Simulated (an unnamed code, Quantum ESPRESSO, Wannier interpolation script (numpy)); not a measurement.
# Berry curvature and Hall response of free-standing triangular Pt monolayer, spacing 3.288 A, part 2 of 3

Aim: the intrinsic anomalous Hall and Nernst conductivities of free-standing triangular Pt monolayer, spacing 3.288 A, and how far they are converged.

unnamed code; PBE, plane waves, spinors with spin–orbit coupling; Wannier interpolation.

So far. Step 2 (The state with spin–orbit coupling): The largest moment ends at 0.18 μB, far under the largest typed one. Step 3 (The Wannier set): The run wrote the overlaps, projections and energies for the next step.

### 4. Berry-phase sums

Level of this step: Wannier interpolation of PBE plane-wave DFT on spinors with spin-orbit coupling, norm-conserving fully relativistic potentials; rigid bands, intrinsic parts; majority spin along the axis (Wannier interpolation script (numpy)).

Now the model is summed over the zone. Several meshes show the convergence; the finer ones use the symmetry of the state to skip equivalent points.

A script picks the subspace from the projections, lowers the spread by a short descent, and takes spin and orbital operators from the orthonormalised projections. Pairs of states closer than 0.02 eV are damped in the spin and orbital sums (the key broadening serves the optics alone). Meshes are rounded to multiples of the Wannier mesh, and the results are averaged over the point group, which imposes its zeros and equalities. The tops of the windows are set anew from the energies on the Wannier mesh. The key l_leaves_out drops the listed p shells from the orbital operator. The cell holds 14.0 Å along the normal, vacuum included. Logs give S/cm of that cell; tables and results give the sheet's conductance, and components with a current or field along the normal have no meaning. The axis is that of the majority spin, which the programs print as a positive magnetization.

Contents of berry.in:

```
seed = w
model = projections
fermi_energy = -2.72476
temperature = 300
threads = 2
electrons = 10
moments = -0.000 0.000 0.178
meshes = 55 55 1  125 125 1  185 185 1
reduce_mesh = true
outer_window = -6.78 33.17
frozen_window = -6.78 0.28
subspace_iterations = 15
spread_steps = 150
start = atomic
l_leaves_out = 2  # p shells of the metals
broadening = 0.1
plane = -0.5 -0.5 -0.0  1 0 0  0 1 0
plane_points = 61
node_window = 0.2
node_mesh = 14
tight_binding_limit = true
bands_file = bands.tsv
path = 0 0 0  0.49999997 4.15e-08 0  0.33333331 0.3333334 0  0 0 0
check_window = 1.5
```

The run is started by

```
> python berry.py berry.in
```

The log of the run:

```text
Wannier interpolation of Berry-phase quantities

 bands 152, functions 18, k-points 25 (5 5 1), neighbours 8
 states in the outer window: 117 to 143; frozen: 10 to 14
 subspace: Omega_I = 15.2679 A^2 after 15 iterations; least singular value of the projections 1.48e-01; spread descent 12 steps; share on the trial orbitals 0.9323
 total spread 25.9815 A^2
   n      centre (A)                     spread (A^2)
   1    0.0000    0.0000    7.0000     1.9986
   2    0.0000    0.0000    7.0000     2.0030
   3    0.0000    0.0000    7.0000     2.3909
   4    0.0000    0.0000    7.0000     2.3969
   5    0.0000    0.0000    7.0000     2.0339
   6    0.0000    0.0000    7.0000     2.0348
[...]
sums are averaged over 24 operations of the point group (12 with time reversal)
 Fermi level of the model for 10 electrons at 300 K: -2.7187 eV (+6 meV from the typed one)

 bands on the path within 1.5 eV of the Fermi level: miss against the run's own, r.m.s. 7.5 meV, largest 68 meV (586 levels)
 model ready after 5 s

 anomalous Hall conductivity at the Fermi level (S/cm)
   mesh            T = 0: yz          zx          xy    |  T: yz          zx          xy       seconds   points summed
   55   55    1          0.0         0.0       -34.7  |         0.0         0.0       -31.0       1.2      3025
  125  125    1          0.0         0.0       -11.6  |         0.0         0.0       -31.0       0.7      1625
  185  185    1          0.0         0.0        -9.0  |         0.0         0.0       -31.4       1.3      3325
 mesh 55 55 1: spin Hall z:xy x:yz y:zx     690.8       0.2       4.2; orbital     677.0    -219.7    -178.2; Nernst   0.000   0.000   0.355
 mesh 125 125 1: spin Hall z:xy x:yz y:zx     690.8       0.2       4.2; orbital     677.1    -219.7    -178.0; Nernst   0.000   0.000   0.396
 mesh 185 185 1: spin Hall z:xy x:yz y:zx     690.7       0.2       4.2; orbital     676.8    -219.7    -178.2; Nernst   0.000   0.000   0.390
 without the off-diagonal position elements, mesh 125 125 1, at T:         0.0         0.0       -31.3
 largest part removed by the averaging on the shifted mesh 55 55 1 (noise of model and mesh): ahc 0, shc 0, ohc 1

 at the Fermi level, T = 300 K: states below 10.000, density of states 3.718 /eV a cell
 anomalous Nernst conductivity yz zx xy (A/(m K)):     0.000     0.000     0.390
 plasma energies xx yy zz (eV):    2.273    2.273    0.000
 spin moment of the model (muB):    0.000    0.000    0.245
 orbital moment about the atoms (muB):   0.0000   0.0000   0.1723
 spin Hall conductivity ((hbar/e) S/cm); rows current, columns field
   x         0.0        0.0        0.0
             0.0        0.0        0.2
             0.0       -4.2        0.0
   y         0.0        0.0       -0.2
             0.0        0.0        0.0
             4.2        0.0        0.0
   z         0.0      690.7        0.0
          -690.7        0.0        0.0
             0.0        0.0        0.0
 orbital (atom-centred) Hall conductivity ((hbar/e) S/cm); rows current, columns field
   x         0.0        0.0        0.0
             0.0        0.0     -219.7
             0.0      178.2        0.0
   y         0.0        0.0      219.7
             0.0        0.0        0.0
          -178.2        0.0        0.0
   z         0.0      676.8        0.0
          -676.8        0.0        0.0
             0.0        0.0        0.0
[...]
curvature map on 61 x 61 points: largest |Omega| x y z (A^2)        0.0        0.0       65.9

 touching points of neighbouring bands within 0.2 eV: 6 found (0 s; the search isn't exhaustive)
    k (fractional)              lower band  E-EF (eV)  Chern number
   0.3672  -0.0457   0.0000       11       0.181 line or unresolved
  -0.0491   0.3673   0.0000       11       0.183 line or unresolved
  -0.2726   0.3644   0.0000       11       0.179 line or unresolved
   0.3630  -0.2596   0.0000       11       0.173 line or unresolved
  -0.3576   0.1974   0.0000       11       0.147 line or unresolved
   0.1917  -0.3574   0.0000       11       0.146 line or unresolved

 done after 10 s
```

The job ended after 10 s (2 threads of Intel Xeon at 2.70GHz, shared host; peak memory 0.38 GiB; 14 s of CPU time).

The model follows the run's bands within 1.5 eV of the Fermi energy to 7.5 meV r.m.s. and 68 meV at worst, inside the 50 and 400 meV that were set as limits.

Wannier model against the run's bands. The electronic bands at the labelled points (eV, zero at the Fermi level of the self-consistent run; # counts the bands kept):

```
point     #7     #8     #9    #10   #11   #12   #13   #14
    Γ  -0.96  -0.86  -0.45  -0.10  0.00  0.22  2.79  2.81
    M  -0.41  -0.11   0.26   0.28  2.97  2.99  3.23  3.32
    K  -0.88  -0.61  -0.45  -0.10  3.17  3.24  7.06  7.06
    Γ  -0.96  -0.86  -0.45  -0.10  0.00  0.22  2.79  2.81
```

The same for DFT:

```
point     #7     #8     #9    #10   #11   #12   #13   #14
    Γ  -0.96  -0.86  -0.45  -0.10  0.00  0.22  2.79  2.81
    M  -0.41  -0.11   0.25   0.28  2.64  2.65  3.03  3.10
    K  -0.88  -0.61  -0.45  -0.10  3.15  3.22  5.56  5.59
    Γ  -0.96  -0.86  -0.45  -0.10  0.00  0.22  2.79  2.81
```

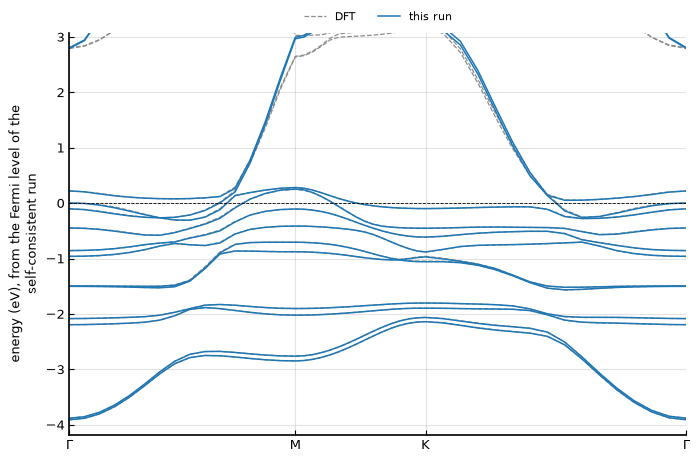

Electronic bands along the path; dashed: DFT.

On the meshes from coarse to fine the Hall conductance at 300 K reads -0.112, -0.112 and -0.114 e²/h. The last step changes it by about 1 %, so at the Fermi energy the sum has settled for this model.

On the meshes from coarse to fine the spin Hall component z:xy at 300 K reads 2.496, 2.496 and 2.496 (hbar/e) e²/h. The last step changes it by under 1 %, so at the Fermi energy the sum has settled for this model.

T = 300 K, mesh [185, 185, 1]. Anomalous Hall conductivity, xy against shift of the Fermi energy, zero at the neutral filling:

```
shift of the Fermi energy (eV)  anomalous Hall conductivity, xy (e²/h)
                          -1.4                                 -0.0730
                          -1.2                                  0.0840
                          -1.0                                   0.444
                          -0.8                                   0.799
                          -0.6                                  -0.196
                          -0.4                                  -0.531
                          -0.2                                  -0.024
                           0.0                                  -0.113
                           0.2                                  -0.527
                           0.4                                   0.173
                           0.6                                   0.146
                           0.8                                   0.106
                           1.0                                   0.077
                           1.2                                  0.0580
                           1.4                                  0.0450
```

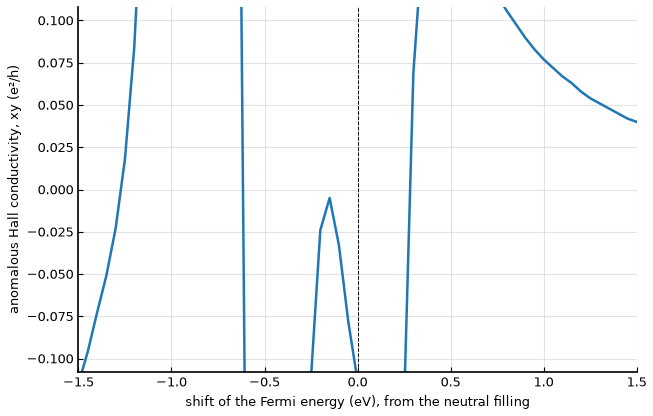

Anomalous Hall conductivity, xy, plotted against shift of the Fermi energy.

T = 300 K, mesh [185, 185, 1]. Anomalous Nernst conductivity, xy against shift of the Fermi energy, zero at the neutral filling:

```
shift of the Fermi energy (eV)  anomalous Nernst conductivity, xy (nA/K)
                          -1.4                                    -0.126
                          -1.2                                    -0.487
                          -1.0                                     0.455
                          -0.8                                     0.574
                          -0.6                                      4.39
                          -0.4                                     -1.17
                          -0.2                                    -0.287
                           0.0                                     0.546
                           0.2                                     -2.31
                           0.4                                    -0.081
                           0.6                                     0.063
                           0.8                                      0.05
                           1.0                                     0.034
                           1.2                                    0.0240
                           1.4                                     0.015
```

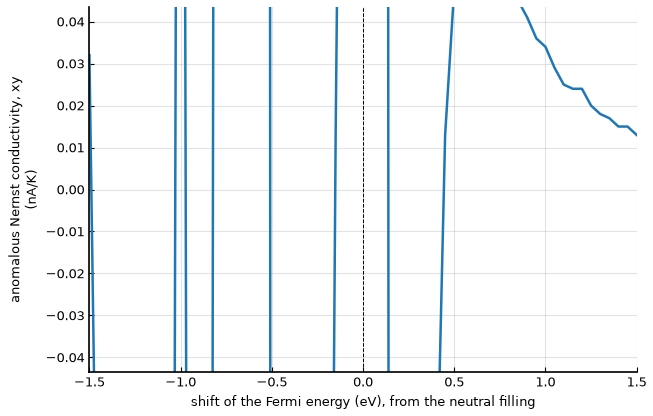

Anomalous Nernst conductivity, xy against shift of the Fermi energy.

Bands and moments of 0 K. Table of anomalous Nernst conductivity, xy by T:

```
T (K)  anomalous Nernst conductivity, xy (nA/K)
   50                                     0.027
  100                                     0.028
  150                                     0.066
  200                                     0.175
  300                                     0.546
  400                                     0.907
  500                                      1.12
```

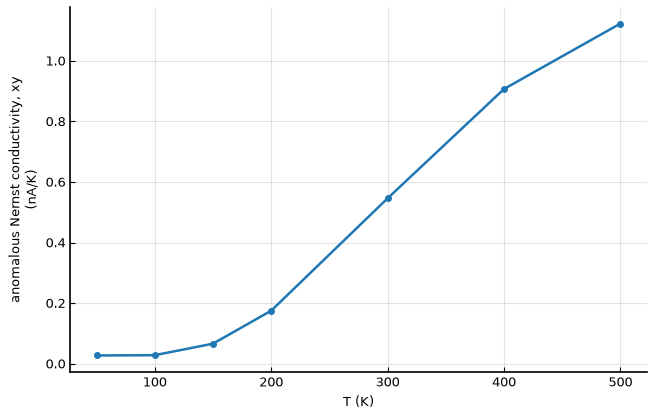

Anomalous Nernst conductivity, xy against T.

T = 300 K, mesh [185, 185, 1]. Spin Hall conductivity, z:xy against shift of the Fermi energy, zero at the neutral filling:

```
shift of the Fermi energy (eV)  spin Hall conductivity, z:xy ((hbar/e) e²/h)
                          -1.4                                       -0.0580
                          -1.2                                         0.542
                          -1.0                                          1.21
                          -0.8                                          2.20
                          -0.6                                          2.61
                          -0.4                                          3.31
                          -0.2                                          2.69
                           0.0                                          2.50
                           0.2                                          1.76
                           0.4                                          1.04
                           0.6                                         0.768
                           0.8                                         0.599
                           1.0                                         0.485
                           1.2                                         0.404
                           1.4                                         0.344
```

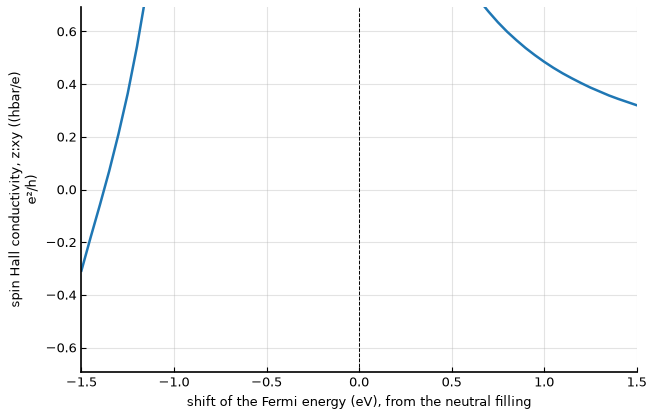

Spin Hall conductivity, z:xy against shift of the Fermi energy.

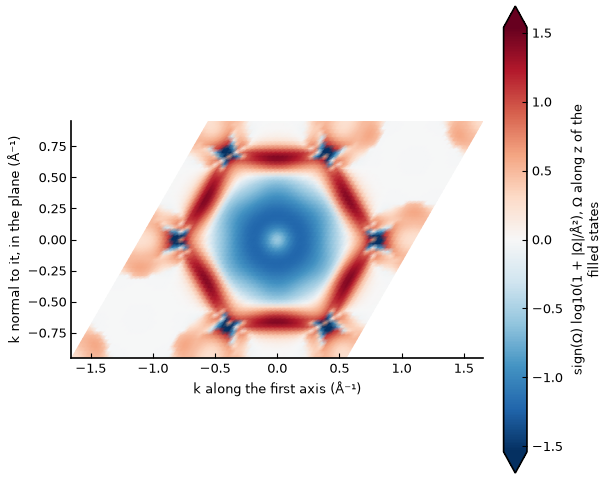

Sign(Ω) log10(1 + |Ω|/Å²), Ω along z of the filled states over k along [1.0, 0.0, 0.0] and k along [0.0, 1.0, 0.0].

[end of part 2 of 3]

[Logs and program files are shortened in this print: banners, set-up blocks, solver, clock and traceback lines can be left out without a mark of their own.]

[Logs are printed without paths, hosts, clocks, repeated set-up lines and the standing remarks that a program may print on its own settings, such as how far it seeks lower states.]

[Hosts, paths, dates, database ids (printed as entryN), source tags and the programs' standing remarks are cut or masked in the printed files.]

[Where a cell is said to come from a database of computed structures, the database is the Materials Project.]

[Lattice constants of own cells that a recipe calls measured were typed without a cited source.]

[This study's Quantum ESPRESSO runs used version 7.5.]
